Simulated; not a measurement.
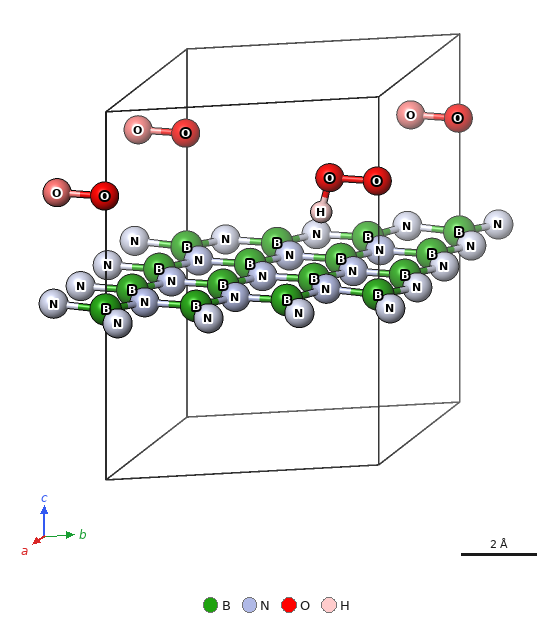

**Figure 1.** The starting structure (ball-and-stick view of the cell of the calculation, with the vacuum cut short, seen slightly off an axis; neighbours outside the cell are drawn fainter). An atom can appear more than once, as a periodic image.

## B$_{9}$HN$_{9}$O$_{2}$: nudged elastic band (part 1 of 2)

The run: nudged elastic band of B$_{9}$HN$_{9}$O$_{2}$ (slab, 21 atoms in the cell). Method and program: DFT PBE, scalar-relativistic, plane waves, PAW, spin-polarised.

One setting was made poor on purpose. It belongs to a series of runs on one base structure; here: band between the two ends.

**Input file**
```yaml
crystal:
  lattice:
    - [7.53, 0.0, 0.0]
    - [-3.765, 6.521171, 0.0]
    - [0.0, 0.0, 12.0]
  atoms:
    - { symbol: B, position: [-0.00098575, -0.00164068, 0.07265591] }
    - { symbol: "N", position: [0.220665, 0.10818756, 0.06908107] }
    - { symbol: B, position: [-0.00156226, 0.33019343, 0.06931318] }
    - { symbol: "N", position: [0.22054246, 0.44144479, 0.06916255] }
    - { symbol: B, position: [-0.00107143, 0.66318361, 0.07154999] }
    - { symbol: "N", position: [0.220558, 0.7747792, 0.06975316] }
    - { symbol: B, position: [0.33173175, -0.00277767, 0.06947119] }
    - { symbol: "N", position: [0.55388814, 0.10813588, 0.06911073] }
    - { symbol: B, position: [0.33139981, 0.33019698, 0.06925476] }
    - { symbol: "N", position: [0.55386992, 0.44146582, 0.06993621] }
    - { symbol: B, position: [0.33154364, 0.66345742, 0.06937367] }
    - { symbol: "N", position: [0.55385375, 0.77477957, 0.0698253] }
    - { symbol: B, position: [0.66512813, -0.00277451, 0.06955124] }
    - { symbol: "N", position: [0.88715828, 0.10817763, 0.06924017] }
    - { symbol: B, position: [0.6648788, 0.33012286, 0.069684] }
    - { symbol: "N", position: [0.88723162, 0.44145843, 0.06994658] }
    - { symbol: B, position: [0.6639007, 0.66319283, 0.07156051] }
    - { symbol: "N", position: [0.88715317, 0.7746681, 0.07750258] }
    - { symbol: O, position: [0.99730547, 0.99419945, 0.3341346], spin: 0.41 }
    - { symbol: O, position: [0.89450738, 0.78939282, 0.33406831], spin: 0.13 }
    - { symbol: H, position: [0.87605983, 0.75263885, 0.25332368] }
magnetization:
  spin_polarized: true
basis:
  ecutwfc: 420.0
kpoints:
  mp_grid: { grid: [2, 2, 1] }
hamiltonian:
  xc: pbe
scf:
  occupations: { method: gaussian, width: 0.02 }
  lower_state_search: "off"
  max_iter: 56
neb:
  images: 3
  f_tol: 0.05
  max_iterations: 50
  order_check: false
  spring: 50.0
  optimiser: fire
  final_atoms:
    - { symbol: B, position: [-0.00153854, -0.00277451, 0.06955124] }
    - { symbol: "N", position: [0.22049161, 0.10817763, 0.06924017] }
    - { symbol: B, position: [-0.00178787, 0.33012286, 0.069684] }
    - { symbol: "N", position: [0.22056495, 0.44145843, 0.06994658] }
    - { symbol: B, position: [-0.00276597, 0.66319283, 0.07156051] }
    - { symbol: "N", position: [0.2204865, 0.7746681, 0.07750258] }
    - { symbol: B, position: [0.33234758, -0.00164068, 0.07265591] }
    - { symbol: "N", position: [0.55399833, 0.10818756, 0.06908107] }
    - { symbol: B, position: [0.33177107, 0.33019343, 0.06931318] }
    - { symbol: "N", position: [0.55387579, 0.44144479, 0.06916255] }
    - { symbol: B, position: [0.3322619, 0.66318361, 0.07154999] }
    - { symbol: "N", position: [0.55389133, 0.7747792, 0.06975316] }
    - { symbol: B, position: [0.66506508, -0.00277767, 0.06947119] }
    - { symbol: "N", position: [0.88722147, 0.10813588, 0.06911073] }
    - { symbol: B, position: [0.66473314, 0.33019698, 0.06925476] }
    - { symbol: "N", position: [0.88720325, 0.44146582, 0.06993621] }
    - { symbol: B, position: [0.66487697, 0.66345742, 0.06937367] }
    - { symbol: "N", position: [0.88718708, 0.77477957, 0.0698253] }
    - { symbol: O, position: [1.3306388, 0.99419945, 0.3341346] }
    - { symbol: O, position: [1.22784071, 0.78939282, 0.33406831] }
    - { symbol: H, position: [1.20939316, 0.75263885, 0.25332368] }
```

Run on 2 threads of Intel Xeon (Granite Rapids), 16 GiB of memory available, shared host.

Launched with:
```bash
dft run input.yaml --threads 2 --pin off --max-ram 5120MiB --backend cpu --events-out ev --progress --plain --runs-dir out
```

**The program's output**
```
Warning: neb: disabling space-group detection — the band's intermediate images generally break the endpoint symmetry, so no spatial operation reduces the k-mesh or symmetrises the density, except that a semilocal band can use its path's symmetry ahead of convergence; time reversal is kept, so that k and −k are solved as one point where they differ and the mesh holds both, and exact exchange and, on two spinor components, a DFT+U term hold to it where the run has them: on two components no moment then forms, and a state that bears one, which a typed moment (crystal.atoms[].spin; refused beside efield: under a hybrid functional) reaches, can lie lower, under hf by electronvolts; crystal.symmetry.detect: false (a key that needs symmetry detection or time reversal refuses this as the deck is read) with time_reversal: false beside it drops time reversal too
Engine: dft, x86_64-unknown-linux-gnu
Pseudopotentials: kind: paw
Pseudopotential: B, paw, valence charge 3, recommended cutoff 420 eV (normal), B.paw
Pseudopotential: N, paw, valence charge 5, recommended cutoff 420 eV (normal), N.paw
Pseudopotential: O, paw, valence charge 6, recommended cutoff 420 eV (normal), O.paw
Pseudopotential: H, paw, valence charge 1, recommended cutoff 420 eV (normal), H.paw
Functional definition: PBE
  parameter kappa = 0.804
  parameter beta = 0.06672455060314922
  exchange = pbe_x(kappa = kappa, mu = beta*pi^2/3)
  correlation = pbe_c(beta = beta)
parallel-image band execution: 2 concurrent image workers
NEB image 0
Crystal: 21 atoms, lattice volume = 589.253 Å³
Basis set: ecut = 420 eV, 11561 PW (Γ), exchange–correlation on 108×108×162 points (8 copies of the dense FFT grid, shifted against one another)
Bands: 64, of which v1, the nominal top of the filled ones, is band 43 counted from 1 (42 counted from 0)
Symmetry: 1 space group operations
k-points: 4
Non-local potential: B, projectors of the file, l = 0: 2, l = 1: 2, l = 2: 1
Non-local potential: N, projectors of the file, l = 0: 2, l = 1: 2, l = 2: 1
Non-local potential: O, projectors of the file, l = 0: 2, l = 1: 2, l = 2: 1
Non-local potential: H, projectors of the file, l = 0: 2, l = 1: 1
PAW form: soft (Blöchl's): semilocal exchange-correlation on the pseudo side does not see the compensation charge
PAW one-centre angular grid: B, 110 points (default); XC on 64 Gauss nodes
PAW one-centre angular grid: N, 110 points (default); XC on 64 Gauss nodes
PAW one-centre angular grid: O, 110 points (default); XC on 64 Gauss nodes
PAW one-centre angular grid: H, 110 points (default); XC on 64 Gauss nodes
Starting moments: Σ|m| = 0.54 μB on 2 of 21 sites
Initial wavefunctions: pseudopotential atomic-orbital guess
Functional: x = pbe(κ = 0.804, μ = 0.2195149727645171), c = pbe(β = 0.06672455060314922)
SCF iter   1: F=—  HF=-6044.443276 eV  |F-HF|=—  |Δ(HF+E_count)|=         —  Δρ=4.75e-2 (↑4.75e-2 ↓4.65e-2)  dr2=4.83e1  dr2_m=5.29e-1  M=1.000 μB ∫|m|=1.017 μB  β_m=1.00  ethr=3.10e-3  ⟨swp⟩=7.8  Hψ=2445  notcnv=0  defer=3
preconditioner: auto → Resta (q_TF=auto, 1.976 Å⁻¹)  ε∞=1.7  [insulator: Δε(μ)=0.460 eV  Ē_g=16.382 eV  σ=0.020 eV  W_gap=1.00  n_scr=84 (ndim 8)  ℏωp=13.9 eV  f_vac=0.588  D(μ)=0.00/eV (n_scr^D=0)  ε∞_Penn≈1.7  vacuum switching on, ρ_ref=1.9e-2 e/Å³]
spin=Collinear: Resta preconditioning applied to the charge; magnetization (m = ρ↑ − ρ↓) channel mixes plain (no charge-response kernel on spin).
SCF iter   2: F=—  HF=-6031.524747 eV  |F-HF|=—  |Δ(HF+E_count)|=    1.29e1  Δρ=2.26e-2 (↑2.26e-2 ↓2.25e-2)  dr2=1.07e1  dr2_m=1.14e-2  M=1.000 μB ∫|m|=1.049 μB  β_m=1.00  ethr=3.10e-3  ⟨swp⟩=2.5  Hψ=1053  notcnv=0  defer=126
SCF iter   3: F=—  HF=-6028.191120 eV  |F-HF|=—  |Δ(HF+E_count)|=    3.33e0  Δρ=1.13e-2 (↑1.13e-2 ↓1.12e-2)  dr2=1.74e0  dr2_m=5.40e-4  M=1.000 μB ∫|m|=1.058 μB  β_m=1.00  ethr=3.10e-3  ⟨swp⟩=3.4  Hψ=990  notcnv=0  defer=121
SCF iter   4: F=—  HF=-6027.688596 eV  |F-HF|=—  |Δ(HF+E_count)|=   5.03e-1  Δρ=2.25e-3 (↑2.12e-3 ↓2.25e-3)  dr2=4.98e-2  dr2_m=3.00e-4  M=1.000 μB ∫|m|=1.056 μB  β_m=0.30  ethr=2.05e-3  ⟨swp⟩=3.2  Hψ=992  notcnv=0  defer=119
SCF iter   5: F=—  HF=-6027.711382 eV  |F-HF|=—  |Δ(HF+E_count)|=   2.28e-2  Δρ=1.26e-3 (↑1.23e-3 ↓1.26e-3)  dr2=1.73e-2  dr2_m=4.02e-5  M=1.000 μB ∫|m|=1.056 μB  β_m=1.00  ethr=5.86e-5  ⟨swp⟩=2.2  Hψ=726  notcnv=0  defer=119
SCF iter   6: F=—  HF=-6027.725636 eV  |F-HF|=—  |Δ(HF+E_count)|=   1.43e-2  Δρ=3.00e-4 (↑3.00e-4 ↓2.68e-4)  dr2=1.14e-3  dr2_m=9.50e-6  M=1.000 μB ∫|m|=1.056 μB  β_m=1.00  ethr=2.03e-5  ⟨swp⟩=2.0  Hψ=755  notcnv=0  defer=119
SCF iter   7: F=—  HF=-6027.730470 eV  |F-HF|=—  |Δ(HF+E_count)|=   4.83e-3  Δρ=1.39e-4 (↑1.39e-4 ↓1.20e-4)  dr2=1.79e-4  dr2_m=8.15e-6  M=1.000 μB ∫|m|=1.056 μB  β_m=0.30  ethr=1.35e-6  ⟨swp⟩=2.4  Hψ=724  notcnv=0  defer=119
SCF iter   8: F=—  HF=-6027.733012 eV  |F-HF|=—  |Δ(HF+E_count)|=   2.54e-3  Δρ=5.84e-5 (↑5.84e-5 ↓5.68e-5)  dr2=2.12e-5  dr2_m=6.91e-6  M=1.000 μB ∫|m|=1.056 μB  β_m=1.00  ethr=2.11e-7  ⟨swp⟩=2.0  Hψ=737  notcnv=0  defer=119
SCF iter   9: F=—  HF=-6027.734282 eV  |F-HF|=—  |Δ(HF+E_count)|=   1.27e-3  Δρ=2.47e-5 (↑1.82e-5 ↓2.47e-5)  dr2=4.25e-6  dr2_m=1.33e-6  M=1.000 μB ∫|m|=1.057 μB  β_m=0.30  ethr=2.49e-8  ⟨swp⟩=3.0  Hψ=903  notcnv=0  defer=119
SCF iter  10: F=—  HF=-6027.734930 eV  |F-HF|=—  |Δ(HF+E_count)|=   6.48e-4  Δρ=2.02e-5 (↑1.92e-5 ↓2.02e-5)  dr2=1.51e-6  dr2_m=1.57e-6  M=1.000 μB ∫|m|=1.057 μB  β_m=1.00  ethr=5.00e-9  ⟨swp⟩=3.0  Hψ=837  notcnv=0  defer=119
SCF iter  11: F=—  HF=-6027.735245 eV  |F-HF|=—  |Δ(HF+E_count)|=   3.15e-4  Δρ=8.81e-6 (↑8.81e-6 ↓7.16e-6)  dr2=4.36e-7  dr2_m=1.76e-7  M=1.000 μB ∫|m|=1.057 μB  β_m=1.00  ethr=1.78e-9  ⟨swp⟩=3.0  Hψ=886  notcnv=0  defer=119
SCF iter  12: F=—  HF=-6027.735412 eV  |F-HF|=—  |Δ(HF+E_count)|=   1.67e-4  Δρ=8.59e-6 (↑5.61e-6 ↓8.59e-6)  dr2=4.00e-7  dr2_m=1.83e-7  M=1.000 μB ∫|m|=1.057 μB  β_m=0.30  ethr=5.13e-10  ⟨swp⟩=3.0  Hψ=886  notcnv=0  defer=119
Mixer restart at iter 12: flushing history
spin-set hold released at iteration 12 (site moments contracting): the magnetisation degrees of freedom join the quasi-Newton model from the next iteration; the mixer history was flushed
SCF iter  13: F=—  HF=-6027.735364 eV  |F-HF|=—  |Δ(HF+E_count)|=   4.75e-5  Δρ=7.33e-6 (↑7.27e-6 ↓7.33e-6)  dr2=1.71e-7  dr2_m=2.16e-7  M=1.000 μB ∫|m|=1.057 μB  β_m=0.65  ethr=4.71e-10  ⟨swp⟩=3.0  Hψ=886  notcnv=0  defer=119
SCF iter  14: F=—  HF=-6027.735452 eV  |F-HF|=—  |Δ(HF+E_count)|=   8.78e-5  Δρ=1.32e-5 (↑5.51e-6 ↓1.32e-5)  dr2=1.57e-6  dr2_m=1.85e-7  M=1.000 μB ∫|m|=1.057 μB  β_m=0.54  ethr=2.01e-10  ⟨swp⟩=4.0  Hψ=1126  notcnv=0  defer=119
iter 15 did not close the SCF: its close was put off for a magnetic moment that had not settled (scf_convergence_deferred on its scf_iter line)
SCF iter  15: F=-6027.735452 eV  HF=-6027.735452 eV  |F-HF|=2.48e-8  |Δ(HF+E_count)|=   2.99e-7  Δρ=4.21e-6 (↑4.21e-6 ↓2.82e-6)  dr2=3.32e-8  dr2_m=5.36e-8  M=1.000 μB ∫|m|=1.057 μB  β_m=0.68  ethr=1.18e-10  ⟨swp⟩=2.1  Hψ=1880  notcnv=0
iter 16 did not close the SCF: its close was put off for a magnetic moment that had not settled (scf_convergence_deferred on its scf_iter line)
SCF iter  16: F=-6027.735452 eV  HF=-6027.735452 eV  |F-HF|=1.56e-9  |Δ(HF+E_count)|=   4.16e-8  Δρ=1.34e-6 (↑9.59e-7 ↓1.34e-6)  dr2=3.93e-9  dr2_m=6.42e-9  M=1.000 μB ∫|m|=1.057 μB  β_m=0.84  ethr=3.91e-11  ⟨swp⟩=2.0  Hψ=1419  notcnv=0
SCF iter  17: F=-6027.735452 eV  HF=-6027.735452 eV  |F-HF|=3.06e-9  |Δ(HF+E_count)|=   4.72e-9  Δρ=4.78e-7 (↑4.78e-7 ↓3.93e-7)  dr2=3.61e-9  dr2_m=1.44e-10  M=1.000 μB ∫|m|=1.057 μB  ethr=4.62e-12  ⟨swp⟩=1.0  Hψ=1369  notcnv=0
SCF 1 converged in 17 iterations: F = -6027.735452 eV  dr2 = 3.61e-9
  greatest PAW one-centre occupation: 0.882 electrons in one spin orbital (limit 2), on the O atom at site 18 (counted from 0), in its partial waves of l = 0
NSCF: frozen V_eff on 4 k-points
NEB image 4
SCF iter   1: F=—  HF=-6044.443440 eV  |F-HF|=—  |Δ(HF+E_count)|=         —  Δρ=4.75e-2 (↑4.75e-2 ↓4.65e-2)  dr2=4.83e1  dr2_m=5.29e-1  M=1.000 μB ∫|m|=1.017 μB  β_m=1.00  ethr=3.10e-3  ⟨swp⟩=7.8  Hψ=2454  notcnv=0  defer=5
[...]
spin=Collinear: Resta preconditioning applied to the charge; magnetization (m = ρ↑ − ρ↓) channel mixes plain (no charge-response kernel on spin).
Mixer restart at iter 12: flushing history
spin-set hold released at iteration 12 (site moments contracting): the magnetisation degrees of freedom join the quasi-Newton model from the next iteration; the mixer history was flushed
NSCF: frozen V_eff on 4 k-points
NEB end point (image 0): max|allowed force component| = 1.124e-2 eV/Å (the criterion of neb.relax_end_points is 1.000e-2)
NEB end point (image 4): max|allowed force component| = 1.124e-2 eV/Å (the criterion of neb.relax_end_points is 1.000e-2)
NEB image 1
preconditioner: auto → Resta (q_TF=auto, 1.976 Å⁻¹)  ε∞=1.7  [insulator: Δε(μ)=0.460 eV  Ē_g=16.375 eV  σ=0.020 eV  W_gap=1.00  n_scr=84 (ndim 8)  ℏωp=13.9 eV  f_vac=0.588  D(μ)=0.00/eV (n_scr^D=0)  ε∞_Penn≈1.7  vacuum switching on, ρ_ref=1.9e-2 e/Å³]
spin=Collinear: Resta preconditioning applied to the charge; magnetization (m = ρ↑ − ρ↓) channel mixes plain (no charge-response kernel on spin).
Mixer restart at iter 12: flushing history
spin-set hold released at iteration 12 (site moments contracting): the magnetisation degrees of freedom join the quasi-Newton model from the next iteration; the mixer history was flushed
NEB image 2
preconditioner: auto → Resta (q_TF=auto, 1.976 Å⁻¹)  ε∞=1.7  [insulator: Δε(μ)=0.460 eV  Ē_g=16.368 eV  σ=0.020 eV  W_gap=1.00  n_scr=84 (ndim 8)  ℏωp=13.9 eV  f_vac=0.587  D(μ)=0.00/eV (n_scr^D=0)  ε∞_Penn≈1.7  vacuum switching on, ρ_ref=1.9e-2 e/Å³]
spin=Collinear: Resta preconditioning applied to the charge; magnetization (m = ρ↑ − ρ↓) channel mixes plain (no charge-response kernel on spin).
Mixer restart at iter 8: flushing history
spin-set hold released at iteration 8 (site moments contracting): the magnetisation degrees of freedom join the quasi-Newton model from the next iteration; the mixer history was flushed
NEB image 3
spin=Collinear: Resta preconditioning applied to the charge; magnetization (m = ρ↑ − ρ↓) channel mixes plain (no charge-response kernel on spin).
Mixer restart at iter 12: flushing history
spin-set hold released at iteration 12 (site moments contracting): the magnetisation degrees of freedom join the quasi-Newton model from the next iteration; the mixer history was flushed
NEB iter   1: max|band force component| = 2.525e-1 eV/Å  barrier→ = 0.0908 eV  barrier← = 0.0908 eV  CI = image 2  Δτ_max = 0.0037 Å  (82 SCF iters)
  M     (μB):  +1.0000  +1.0000  +1.0000  +1.0000  +1.0000
  M_abs (μB):   1.0589   1.0587   1.0594   1.0587   1.0589
NEB image 1
Initial density: handed on by an earlier stage of this run
Starting moments: Σ|m| = 0.54 μB on 2 of 21 sites; this step starts from the density that it was given
Initial wavefunctions: those handed on with the density
preconditioner: auto → Resta (q_TF=auto, 1.976 Å⁻¹)  ε∞=2.0  [insulator: Δε(μ)=1.346 eV  Ē_g=14.105 eV  σ=0.020 eV  W_gap=1.00  n_scr=84 (ndim 8)  ℏωp=13.9 eV  f_vac=0.632  D(μ)=0.00/eV (n_scr^D=0)  ε∞_Penn≈2.0  vacuum switching on, ρ_ref=1.4e-2 e/Å³]
spin=Collinear: Resta preconditioning applied to the charge; magnetization (m = ρ↑ − ρ↓) channel mixes plain (no charge-response kernel on spin).
NEB image 2
preconditioner: auto → Resta (q_TF=auto, 1.976 Å⁻¹)  ε∞=2.0  [insulator: Δε(μ)=1.331 eV  Ē_g=14.097 eV  σ=0.020 eV  W_gap=1.00  n_scr=84 (ndim 8)  ℏωp=13.9 eV  f_vac=0.632  D(μ)=0.00/eV (n_scr^D=0)  ε∞_Penn≈2.0  vacuum switching on, ρ_ref=1.4e-2 e/Å³]
spin=Collinear: Resta preconditioning applied to the charge; magnetization (m = ρ↑ − ρ↓) channel mixes plain (no charge-response kernel on spin).
NEB image 3
preconditioner: auto → Resta (q_TF=auto, 1.976 Å⁻¹)  ε∞=2.0  [insulator: Δε(μ)=1.347 eV  Ē_g=14.105 eV  σ=0.020 eV  W_gap=1.00  n_scr=84 (ndim 8)  ℏωp=13.9 eV  f_vac=0.632  D(μ)=0.00/eV (n_scr^D=0)  ε∞_Penn≈2.0  vacuum switching on, ρ_ref=1.4e-2 e/Å³]
spin=Collinear: Resta preconditioning applied to the charge; magnetization (m = ρ↑ − ρ↓) channel mixes plain (no charge-response kernel on spin).
NEB iter   2: max|band force component| = 1.600e-1 eV/Å  barrier→ = 0.0887 eV  barrier← = 0.0887 eV  CI = image 2  Δτ_max = 0.0052 Å  (20 SCF iters)
[... from here on the SCF iterations and repeated set-up lines of each step are left out, up to the last step ...]
NEB image 1
NEB image 2
NEB image 3
NEB iter   3: max|band force component| = 2.701e-1 eV/Å  barrier→ = 0.0875 eV  barrier← = 0.0875 eV  CI = image 2  Δτ_max = 0.0063 Å  (23 SCF iters)
NEB image 1
NEB image 2
NEB image 3
NEB iter   4: max|band force component| = 1.558e-1 eV/Å  barrier→ = 0.0854 eV  barrier← = 0.0854 eV  CI = image 2  Δτ_max = 0.0068 Å  (23 SCF iters)
NEB image 1
NEB image 2
NEB image 3
NEB iter   5: max|band force component| = 2.049e-1 eV/Å  barrier→ = 0.0841 eV  barrier← = 0.0841 eV  CI = image 2  Δτ_max = 0.0075 Å  (23 SCF iters)
NEB image 1
NEB image 2
NEB image 3
NEB iter   6: max|band force component| = 2.019e-1 eV/Å  barrier→ = 0.0825 eV  barrier← = 0.0825 eV  CI = image 2  Δτ_max = 0.0086 Å  (24 SCF iters)
NEB image 1
NEB image 2
NEB image 3
NEB iter   7: max|band force component| = 1.454e-1 eV/Å  barrier→ = 0.0802 eV  barrier← = 0.0802 eV  CI = image 2  Δτ_max = 0.0105 Å  (23 SCF iters)
NEB image 1
NEB image 2
NEB image 3
NEB iter   8: max|band force component| = 1.951e-1 eV/Å  barrier→ = 0.0782 eV  barrier← = 0.0782 eV  CI = image 2  Δτ_max = 0.0136 Å  (23 SCF iters)
NEB image 1
NEB image 2
NEB image 3
NEB iter   9: max|band force component| = 1.492e-1 eV/Å  barrier→ = 0.0762 eV  barrier← = 0.0762 eV  CI = image 2  Δτ_max = 0.0152 Å  (24 SCF iters)
NEB image 1
NEB image 2
NEB image 3
NEB iter  10: max|band force component| = 1.547e-1 eV/Å  barrier→ = 0.0750 eV  barrier← = 0.0750 eV  CI = image 2  Δτ_max = 0.0178 Å  (26 SCF iters)
NEB image 1
NEB image 2
NEB image 3
NEB iter  11: max|band force component| = 1.564e-1 eV/Å  barrier→ = 0.0738 eV  barrier← = 0.0738 eV  CI = image 2  Δτ_max = 0.0053 Å  (26 SCF iters)
NEB image 1
NEB image 2
NEB image 3
NEB iter  12: max|band force component| = 1.628e-1 eV/Å  barrier→ = 0.0737 eV  barrier← = 0.0737 eV  CI = image 2  Δτ_max = 0.0014 Å  (23 SCF iters)
NEB image 1
NEB image 2
NEB image 3
NEB iter  13: max|band force component| = 8.162e-2 eV/Å  barrier→ = 0.0729 eV  barrier← = 0.0729 eV  CI = image 2  Δτ_max = 0.0020 Å  (18 SCF iters)
NEB image 1
NEB image 2
NEB image 3
NEB iter  14: max|band force component| = 7.483e-2 eV/Å  barrier→ = 0.0728 eV  barrier← = 0.0728 eV  CI = image 2  Δτ_max = 0.0002 Å  (21 SCF iters)
NEB image 1
NEB image 2
NEB image 3
NEB iter  15: max|band force component| = 6.849e-2 eV/Å  barrier→ = 0.0727 eV  barrier← = 0.0727 eV  CI = image 2  Δτ_max = 0.0003 Å  (14 SCF iters)
NEB image 1
NEB image 2
NEB image 3
NEB iter  16: max|band force component| = 5.762e-2 eV/Å  barrier→ = 0.0726 eV  barrier← = 0.0726 eV  CI = image 2  Δτ_max = 0.0005 Å  (14 SCF iters)
NEB image 1
NEB image 2
NEB image 3
NEB iter  17: max|band force component| = 4.803e-2 eV/Å  barrier→ = 0.0726 eV  barrier← = 0.0726 eV  CI = image 2  Δτ_max = 0.2000 Å  (17 SCF iters)
NEB image 2
NEB iter  18: max|band force component| = 2.064e0 eV/Å  barrier→ = 0.0605 eV  barrier← = 0.0605 eV  CI = image 2  Δτ_max = 0.1021 Å  (11 SCF iters)
NEB image 1
NEB image 2
NEB image 3
NEB iter  19: max|band force component| = 6.681e-2 eV/Å  barrier→ = 0.0591 eV  barrier← = 0.0591 eV  CI = image 2  Δτ_max = 0.0808 Å  (29 SCF iters)
NEB image 1
NEB image 2
NEB image 3
NEB iter  20: max|band force component| = 7.063e-2 eV/Å  barrier→ = 0.0589 eV  barrier← = 0.0589 eV  CI = image 2  Δτ_max = 0.0320 Å  (29 SCF iters)
  M     (μB):  +1.0000  +1.0000  +1.0000  +1.0000  +1.0000
  M_abs (μB):   1.0589   1.0583   1.0578   1.0583   1.0589
NEB image 1
preconditioner: auto → Resta (q_TF=auto, 1.976 Å⁻¹)  ε∞=2.0  [insulator: Δε(μ)=1.358 eV  Ē_g=14.086 eV  σ=0.020 eV  W_gap=1.00  n_scr=84 (ndim 8)  ℏωp=13.9 eV  f_vac=0.629  D(μ)=0.00/eV (n_scr^D=0)  ε∞_Penn≈2.0  vacuum switching on, ρ_ref=1.4e-2 e/Å³]
spin=Collinear: Resta preconditioning applied to the charge; magnetization (m = ρ↑ − ρ↓) channel mixes plain (no charge-response kernel on spin).
NEB image 2
preconditioner: auto → Resta (q_TF=auto, 1.976 Å⁻¹)  ε∞=2.0  [insulator: Δε(μ)=1.369 eV  Ē_g=14.040 eV  σ=0.020 eV  W_gap=1.00  n_scr=84 (ndim 8)  ℏωp=13.9 eV  f_vac=0.626  D(μ)=0.00/eV (n_scr^D=0)  ε∞_Penn≈2.0  vacuum switching on, ρ_ref=1.4e-2 e/Å³]
spin=Collinear: Resta preconditioning applied to the charge; magnetization (m = ρ↑ − ρ↓) channel mixes plain (no charge-response kernel on spin).
NEB image 3
preconditioner: auto → Resta (q_TF=auto, 1.976 Å⁻¹)  ε∞=2.0  [insulator: Δε(μ)=1.359 eV  Ē_g=14.086 eV  σ=0.020 eV  W_gap=1.00  n_scr=84 (ndim 8)  ℏωp=13.9 eV  f_vac=0.629  D(μ)=0.00/eV (n_scr^D=0)  ε∞_Penn≈2.0  vacuum switching on, ρ_ref=1.4e-2 e/Å³]
spin=Collinear: Resta preconditioning applied to the charge; magnetization (m = ρ↑ − ρ↓) channel mixes plain (no charge-response kernel on spin).
NEB image 1
NSCF: frozen V_eff on 4 k-points
NEB image 3
NSCF: frozen V_eff on 4 k-points
NEB image 2
NSCF: frozen V_eff on 4 k-points
the band table was solved once a step of the walk had ended and its energy, with any forces and stress, was formed, with the checks that follow a solve (2643 applications of the Hamiltonian). They found nothing against the state; the energy, forces and stress were not computed again (output.eigenvalues in the input reference)
NEB iter  21: max|band force component| = 4.004e-2 eV/Å  barrier→ = 0.0588 eV  barrier← = 0.0588 eV  CI = image 2  Δτ_max = 0.0000 Å  (25 SCF iters)
  M     (μB):  +1.0000  +1.0000  +1.0000  +1.0000  +1.0000
  M_abs (μB):   1.0589   1.0583   1.0579   1.0583   1.0589
```

The PBE path search behind this (21 atoms in its input) took 7.5 min (wall time) on 2 threads of Intel Xeon 6975P-C (Granite Rapids). The machine was shared, and the program was a development build.
